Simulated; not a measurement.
## Electronic structure of F2OSi···H2 in real space

The calculation's input:

```
crystal:
  periodic: [false, false, false]
  atoms:
    - {symbol: Si, position_ang: [0.339836, -0.077306, 0.566498]}
    - {symbol: H, position_ang: [-0.874290, 0.242850, -1.213000]}
    - {symbol: O, position_ang: [1.583677, -0.810776, 0.149746]}
    - {symbol: H, position_ang: [-0.240542, -0.129122, -1.417986]}
    - {symbol: F, position_ang: [0.168377, 1.469945, 0.761239]}
    - {symbol: F, position_ang: [-0.977159, -0.695592, 1.153503]}
basis:
  gaussian: {orbitals: def2-TZVPP}
hamiltonian: {xc: pbe0, dispersion: d4}
output: {orbitals: {seedname: orbitals}}
```

Command:

```sh
dft run in.yaml --threads 2 --pin off --events-out ev --progress --plain --max-ram 4352MiB
```

The product side of a reaction path; geometry: PBE0-D4/def2-TZVP.

Theory: RKS PBE0-D4/def2-TZVPP.

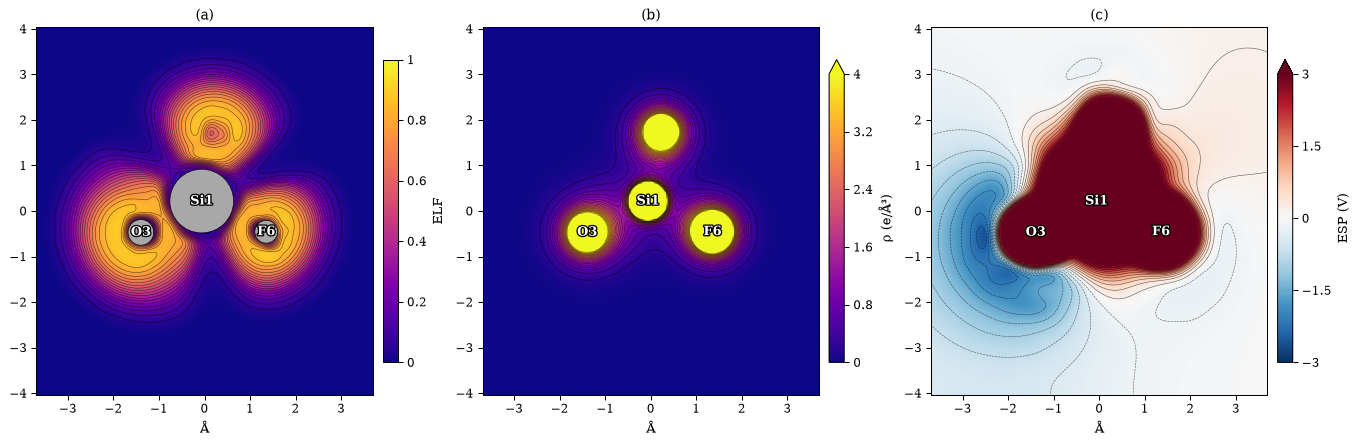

Figure 1. (a) ELF; (b) total electron density; (c) electrostatic potential on the plane of atoms O3, Si1 and F6. Grey discs cover the atomic cores in the ELF map.

What do the fields say about this system?

Atoms in the plane: Si, O and F. Si–O (1.50 Å): the density is about 1.6 e/Å³ at the midpoint; the ELF peaks at about 0.80 between the atoms: a short, strongly polar bond. Si–F (1.57 Å): ρ is about 1.3 e/Å³ halfway; the ELF peaks at about 0.85 in the valence shell of F, 0.6 Å from its nucleus, and is about 0.55 at the midpoint. The ELF also peaks beside F6, O3 and F5, away from the bonds: lone-pair regions. Outside the dense part of the complex the potential is most negative (−2.6 V) near O3.

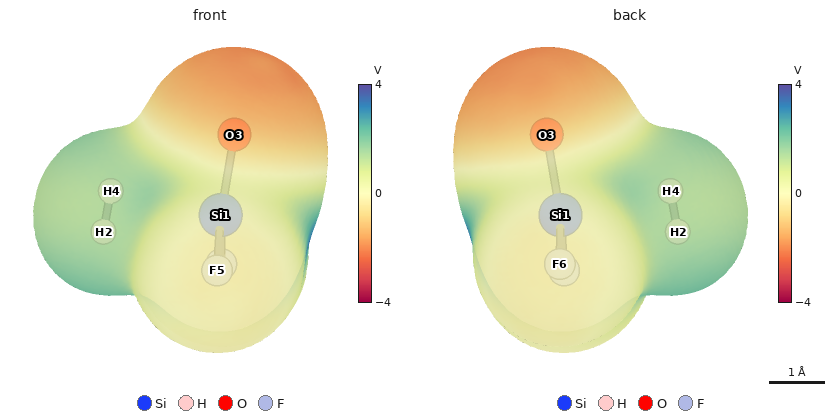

Figure 2. The electrostatic potential painted on the density surface at 0.002 e/bohr³, seen from the front and from behind; red is negative and blue positive.

Which sites attract a positive test charge, and which a negative one?

A positive charge is drawn to the negative regions and a negative charge to the positive ones. The most negative region (about −2.0 V) lies over O3, the most positive (about +3.3 V) over Si1. O3 is a likely acceptor of a hydrogen bond.

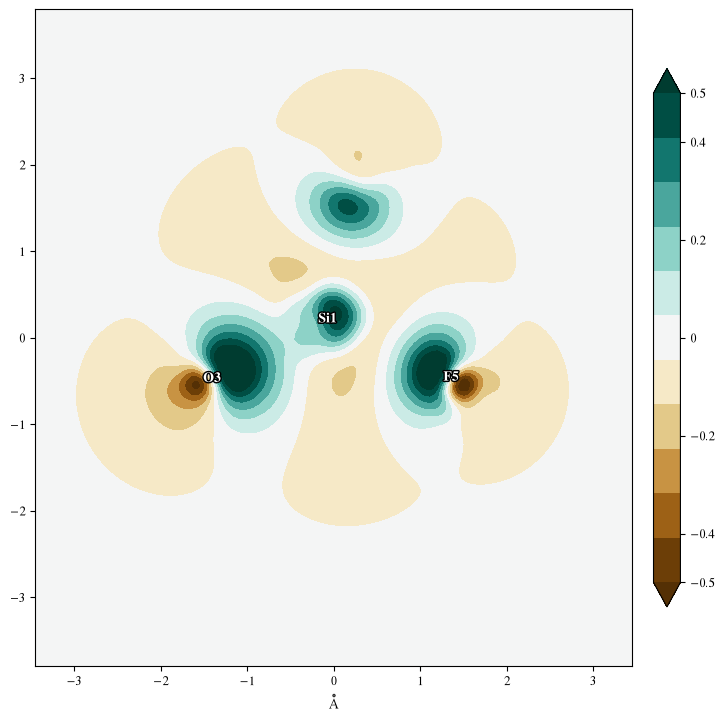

Figure 3. The LUMO on the plane of atoms O3, Si1 and F5 (values in Å⁻³ᐟ²; the overall sign is arbitrary).

Describe this orbital and give its energy.

It lies mainly on Si1 (about 55 %), O3 (about 15 %), F6 (about 10 %), F5 (about 10 %) and H2 (about 5 %). Its energy is −1.03 eV.

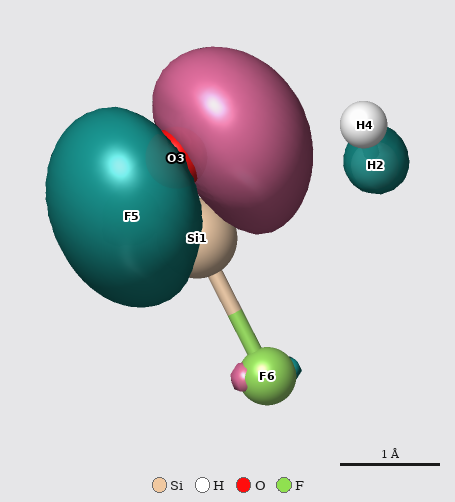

Figure 4. The HOMO−1 at ±0.15 Å⁻³ᐟ² (teal and pink are the two phases), seen at an oblique angle.

Where does this orbital lie, and at what energy?

By Hirshfeld shares it lies mainly on O3 (about 75 %) and Si1 (about 20 %). Its energy is −9.24 eV.

Cost: the PBE0-D4/def2-TZVPP run behind this (6 atoms in its input) took 2.2 s on 2 threads of Arm Neoverse V1. The host was shared, so the time is rough. The program was a development build.
